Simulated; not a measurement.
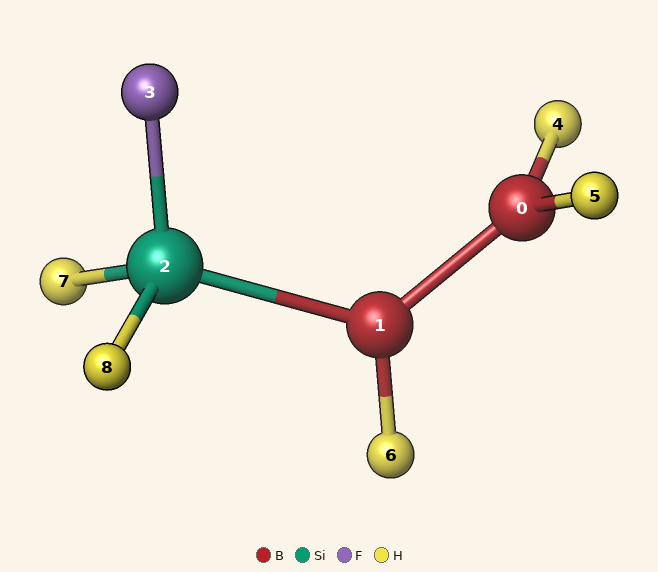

The picture shows the input geometry. Atoms are numbered from 0, in the order of the input.

The calculation was set up as follows.

```yaml
crystal:
  periodic: [false, false, false]
  atoms:
    - {symbol: B, position_ang: [-0.767270, 1.100358, -1.151412]}
    - {symbol: B, position_ang: [0.442511, 0.649092, -0.185576]}
    - {symbol: Si, position_ang: [0.396161, -1.044143, 0.887093]}
    - {symbol: F, position_ang: [-0.955995, -1.889408, 0.684290]}
    - {symbol: H, position_ang: [-0.824821, 0.753293, -2.298804]}
    - {symbol: H, position_ang: [-1.686195, 1.759272, -0.749313]}
    - {symbol: H, position_ang: [1.453665, 1.277771, -0.031742]}
    - {symbol: H, position_ang: [1.528441, -1.925480, 0.490731]}
    - {symbol: H, position_ang: [0.502104, -0.726954, 2.337632]}
basis:
  gaussian: {orbitals: def2-SVP}
hamiltonian: {xc: {name: revPBE}}
md: {timestep: 2 fs, n_steps: 50, ensemble: nvt_nose_hoover, temperature: 1000, initial_velocities: maxwell_boltzmann, seed: 922}
```

It was started with:

```sh
dft run in.yaml --threads 2 --pin off --events-out ev --progress --plain --max-ram 4352MiB
```

Result (its end):

```
mean field -12018.79888710 eV, -441.6827124663 hartree, gradient 2.4e-5 eV, S^2 0.000000; 1 other end points of the search recorded, 0 dependent functions left out
the calculation of the forces begins
reference -12018.79893187 eV, -441.6827141118 hartree; 19, 19 occupied and 66, 66 virtual orbitals, 942 factors
md step    50: t =   100.00 fs  T =   744.6 K  F+E_penalty+E_count = -12018.79888710 eV  E_kin = 0.673771 eV  conserved = -12018.34359557 eV  (27 SCF iters)
Total energy: -12018.79893187 eV, -441.6827141118 hartree
Atom 0 at    -0.891044     0.757906    -0.843847 Å, force     0.543692     0.792488     1.911040 eV/Å
Atom 1 at     0.703675     0.514956    -0.402520 Å, force    -1.622239     0.732848     0.495945 eV/Å
Atom 2 at     0.410998    -0.942582     1.004682 Å, force    -1.070230    -0.997318    -0.678340 eV/Å
Atom 3 at    -1.008866    -1.731124     0.371233 Å, force     1.464793     0.505721     0.705206 eV/Å
Atom 4 at    -1.565410     0.112225    -1.548696 Å, force    -0.689900    -0.315806    -0.976428 eV/Å
Atom 5 at    -1.555294     1.541005     0.010150 Å, force     0.949882    -0.900461    -1.114874 eV/Å
Atom 6 at     1.652619     1.232978    -0.516381 Å, force     0.583149    -0.043712    -0.180067 eV/Å
Atom 7 at     1.597779    -1.923610     1.059656 Å, force    -0.528833     0.167941     0.083126 eV/Å
Atom 8 at    -0.046783    -0.526647     2.396056 Å, force     0.369686     0.058298    -0.245608 eV/Å
Dipole moment:     0.323998     0.179928     0.056680 e Å
```

The calculation finished and met its thresholds.

Cost: the run behind this (9 atoms in its input) took 62 s of wall time on 2 threads of Arm Neoverse V1. The host was shared with other jobs. The program was a development build.
